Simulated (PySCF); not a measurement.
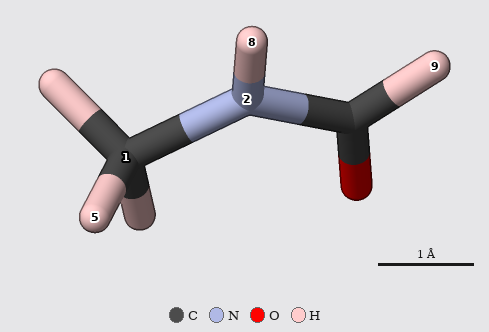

The structure as given in the input (stick view, seen at a tilt; atoms are numbered from 1 in the order of the input). Bond lengths as drawn: C–H 1.09 to 1.11 Å, C–N 1.35 to 1.44 Å, C–O 1.20 Å and H–N 1.01 Å.

## Run report: C$_{2}$H$_{5}$NO, NMR shielding calculation

System: C$_{2}$H$_{5}$NO (n-methylformamide), SMILES CNC=O.
Method: GIAO PBE0/ANO-RCC-VDZP NMR shielding, non-relativistic, gas phase (PySCF 2.14.0).

The geometry comes from this level: GFN2-xTB. It belongs to a series of runs on one base structure; here: PBE0/ANO-RCC-VDZP; guess huckel. Figures and captions count atoms from 1; the log counts them from 0 in places.

Input:
```
{"job": {"kind": "nmr", "xc": "PBE0", "basis": "ANO-RCC-VDZP", "pop": true, "scf": {"guess": "huckel"}}, "charge": 0, "multiplicity": 1}
C     -1.100280    -0.141321    -0.003376
N      0.178785     0.525524    -0.058670
C      1.342220    -0.143107     0.033167
O      1.455925    -1.334880     0.167128
H     -1.688731     0.220867     0.841297
H     -0.904963    -1.205112     0.120076
H     -1.661156     0.019172    -0.925790
H      0.180154     1.526436    -0.168926
H      2.211607     0.538415    -0.030085
```

The first line tells a small driver script what to run in PySCF; the rest is the geometry in Å.

Hardware: 1 CPU thread, shared host.

Launch command:
```bash
OMP_NUM_THREADS=1 python <driver script> task.json out
```

Log:
```
final grid: 71480 points
cycle   1  E = -204.5427977613  dE =  2.355e+00  |g| = 4.477e+00  |ddm| = 6.101e+00
cycle   2  E = -191.8147844078  dE =  1.273e+01  |g| = 6.366e+00  |ddm| = 1.423e+01
cycle   3  E = -208.2935439072  dE = -1.648e+01  |g| = 1.833e+00  |ddm| = 1.359e+01
cycle   4  E = -208.7392136639  dE = -4.457e-01  |g| = 1.156e+00  |ddm| = 2.532e+00
cycle   5  E = -209.0231668655  dE = -2.840e-01  |g| = 1.872e-01  |ddm| = 1.084e+00
cycle   6  E = -209.0291453332  dE = -5.978e-03  |g| = 9.430e-02  |ddm| = 2.558e-01
cycle   7  E = -209.0310888630  dE = -1.944e-03  |g| = 8.623e-03  |ddm| = 9.040e-02
cycle   8  E = -209.0311040649  dE = -1.520e-05  |g| = 4.532e-03  |ddm| = 1.160e-02
cycle   9  E = -209.0311082973  dE = -4.232e-06  |g| = 1.298e-03  |ddm| = 4.470e-03
cycle  10  E = -209.0311087462  dE = -4.488e-07  |g| = 3.126e-04  |ddm| = 1.775e-03
cycle  11  E = -209.0311087694  dE = -2.324e-08  |g| = 6.880e-05  |ddm| = 2.945e-04
cycle  12  E = -209.0311087704  dE = -1.040e-09  |g| = 1.407e-05  |ddm| = 8.630e-05
cycle  13  E = -209.0311087705  dE = -5.787e-11  |g| = 1.633e-06  |ddm| = 3.098e-05
converged SCF energy = -209.0311087705

GIAO shielding tensors (ppm)
atom      isotropic    diamagn.    paramagn.     s11        s22        s33       span
  0 C      168.562     240.319     -71.757    140.284    173.828    191.574     51.290
  1 N      144.176     310.596    -166.420     47.571    168.220    216.737    169.166
  2 C       34.431     246.129    -211.698    -57.050     57.970    102.374    159.425
  3 O      -37.091     399.746    -436.838   -347.765   -142.386    378.877    726.642
  4 H       29.561      29.314       0.246     24.533     27.929     36.221     11.688
  5 H       27.166      29.905      -2.739     22.788     28.064     30.646      7.858
  6 H       29.559      29.305       0.254     24.535     27.919     36.223     11.688
  7 H       27.089      33.418      -6.328     22.146     27.656     31.466      9.319
  8 H       23.421      29.156      -5.734     20.080     23.462     26.722      6.642
```

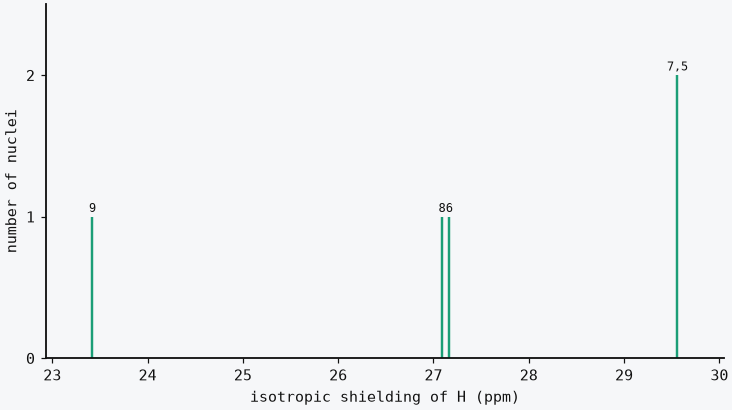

Isotropic shieldings of the hydrogen nuclei in this fixed geometry, labelled by atom number; shielding grows to the right, so chemical shift grows to the left. The least shielded is H9 (23.4 ppm), the most shielded H5 (29.6 ppm).

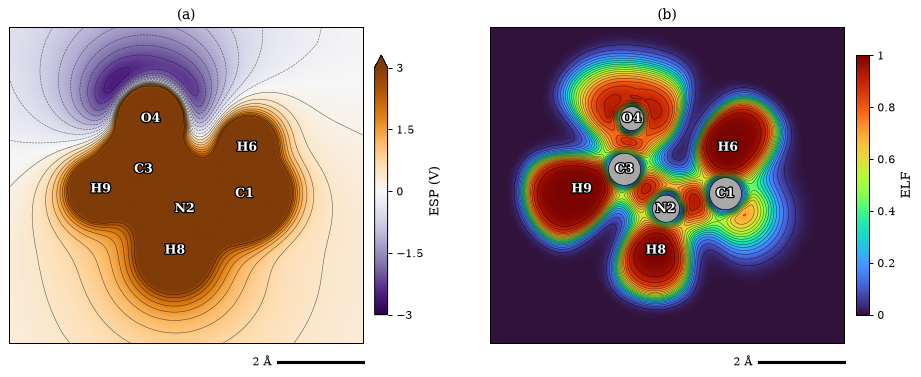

(a) electrostatic potential; (b) electron localisation function on the plane of atoms C3, N2 and H8. Grey discs, where drawn, cover atomic cores. The section cuts through C, N, O and H sites. C–O (1.20 Å): the ELF peaks at about 0.90 between the atoms (a double or triple bond). C–N (1.35 Å): the ELF peaks at about 0.90 between the atoms (a covalent bond). C–N (1.44 Å): the ELF peaks at about 0.95 between the atoms, as expected for localised, shared-pair bonding. C–H (1.09 Å): the ELF climbs to about 1 towards the hydrogen; a covalent bond by its length.

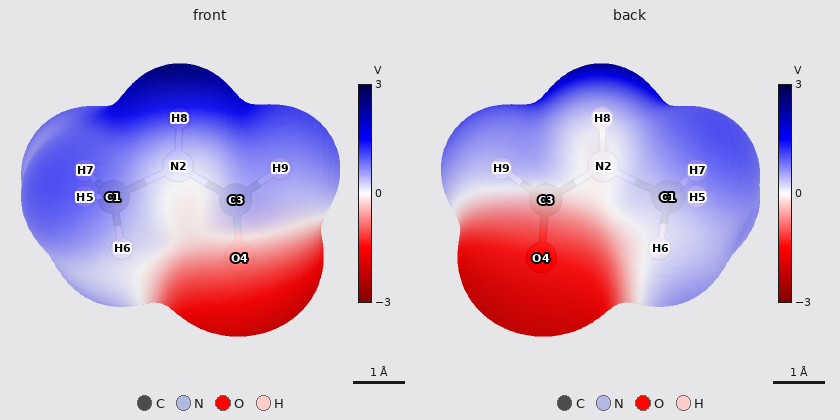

The molecular electrostatic potential painted on the density surface at 0.002 e/bohr³, seen at a tilt and from behind; red is negative and blue positive. Its dipole moment is 4.05 D.

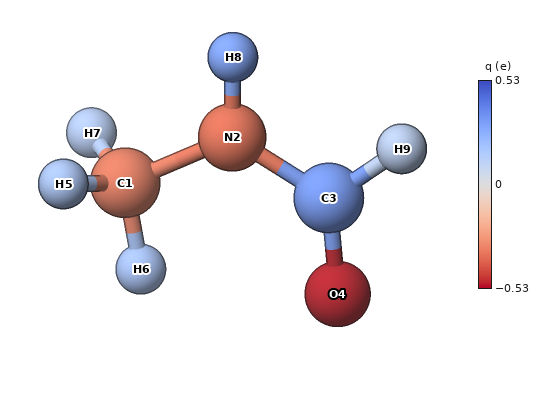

IAO charges, as the colour of each atom (ball-and-stick view, seen at a tilt; atoms are numbered from 1 in the order of the input). By element: C −0.33 to +0.31, N −0.34, O −0.50 and H +0.10 to +0.28 e.

Results in brief:

```json
{"quantity": "outcome", "value": "converged"}
{"quantity": "total energy", "value": "−209.031109 hartree"}
{"quantity": "HOMO", "value": "−7.43 eV"}
{"quantity": "LUMO", "value": "0.16 eV"}
{"quantity": "dipole moment", "value": "4.05 D"}
{"quantity": "isotropic shielding, C", "value": "34.4 to 168.6 ppm"}
{"quantity": "isotropic shielding, N", "value": "144.2 ppm"}
{"quantity": "isotropic shielding, O", "value": "−37.1 ppm"}
{"quantity": "isotropic shielding, H", "value": "23.4 to 29.6 ppm"}
{"quantity": "wall time", "value": "32 s"}
{"quantity": "peak memory", "value": "0.44 GiB"}
```

Remarks:

Settings chosen away from the usual ones: PBE0/ANO-RCC-VDZP; guess huckel.
